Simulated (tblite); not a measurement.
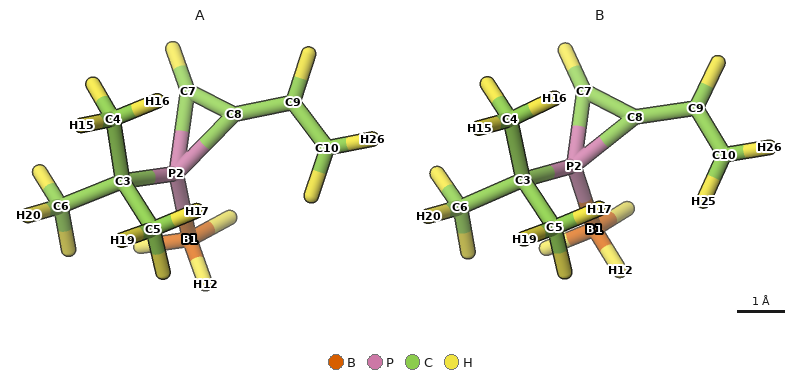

Two geometries of C8H16BP, drawn at one scale. One is the start of a relaxation, the other its converged end. The picture is a stick view, seen from a free direction.

The calculation used GFN2-xTB geometry optimisation, gas phase in tblite. 

### Which geometry has the lower energy?

Structure A is the relaxed one. Over 87 geometry steps the energy falls by 105.3 kJ/mol. An H atom moves most after the best rigid fit: 0.42 Å. By element the largest moves are H 0.42 Å, B 0.27 Å, P 0.18 Å, C 0.17 Å. Among the contacts that change: C–C 1.461 → 1.332 Å, C–P 1.692 → 1.816 Å, C–P 1.826 → 1.892 Å, B–P 1.885 → 1.950 Å. Bond angles that change, for instance: B–P–C 112.1° → 123.8°, C–P–C 117.7° → 107.6°, C–P–C 51.1° → 43.0°.

Cost: the GFN2-xTB geometry optimisation behind this (26 atoms in its input) took 0.97 s of wall time on one thread of Intel Xeon Platinum 8488C, with a peak memory of 0.18 GiB. The host was shared with other jobs, which can slow a run.
